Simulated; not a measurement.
# CuH4P: what the fields show

```xyz
6

Cu    0.0009    0.0096   -1.5744
P     0.0003   -0.0027    0.6441
H     0.7968   -0.9392    1.3372
H    -1.2058   -0.2322    1.3401
H     0.4078    1.1486    1.3512
H     0.0000    0.0158   -3.0982
```

Geometry: PBE0-D4/def2-TZVP.

The calculation used RKS PBE0-D4/def2-TZVP.

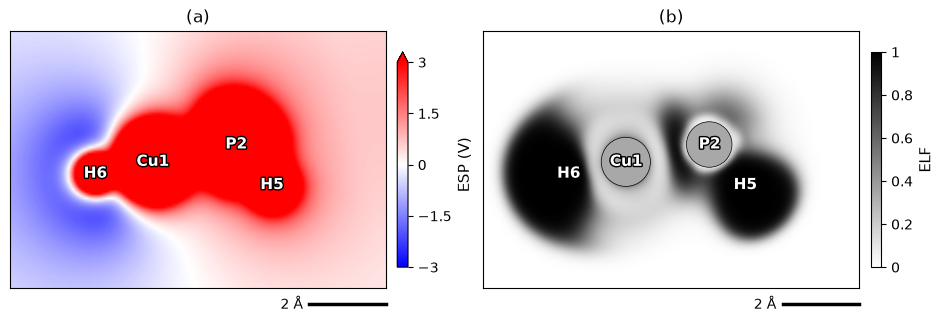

Figure 1. (a) molecular electrostatic potential; (b) electron localisation function on the plane of atoms Cu1, P2 and H5. Grey discs cover the atomic cores in the ELF map.

Question: What do the fields say about this system?

Answer: Atoms in the plane: Cu, P and H.
Cu–P (2.22 Å): the ELF peaks at about 0.95 between the atoms.
P–H (1.41 Å): the ELF climbs to about 1 towards the hydrogen, as it does in any bond to H.
Cu–H (1.52 Å): the ELF climbs to about 1 towards the hydrogen.
In this plane, outside the dense part of the molecule, the potential is most negative (−2.0 V) near H6.

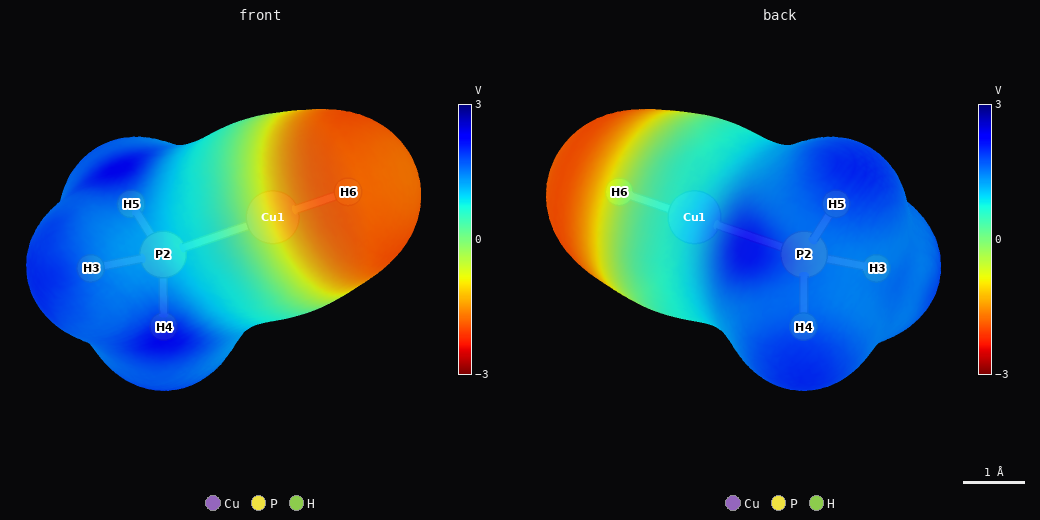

Figure 2. The molecular electrostatic potential painted on the density surface at 0.004 e/bohr³, seen from the front and from behind; red is negative and blue positive.

Question: Where is the surface potential most negative and most positive?

Answer: The most negative region (about −2.0 V) lies over H6, the most positive (about +2.3 V) over P2.

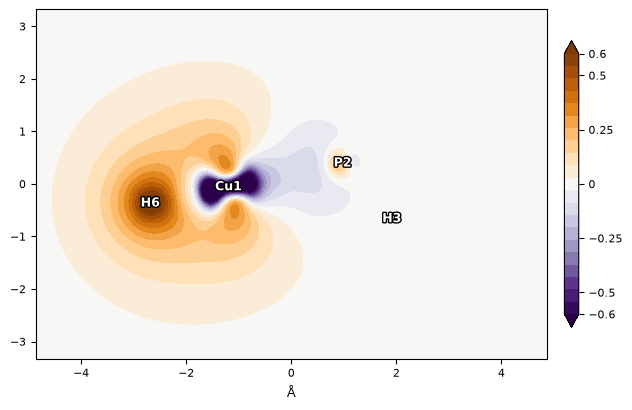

Figure 3. The HOMO on the plane of atoms Cu1, P2 and H3 (values in Å⁻³ᐟ²; the overall sign is arbitrary).

Question: Where does this orbital lie, and at what energy?

Answer: It lies mainly on Cu1 (about 60 %) and H6 (about 35 %). Its energy is −6.17 eV.

The PBE0-D4/def2-TZVP single point behind this (6 atoms in its input) took 0.7 s of wall time on 4 threads of Intel Xeon 6975P-C. Command: `dft run in.yaml --threads 4 --pin off --events-out ev --progress --plain --max-ram 3916MiB`. The host was shared, and the program was a development build.
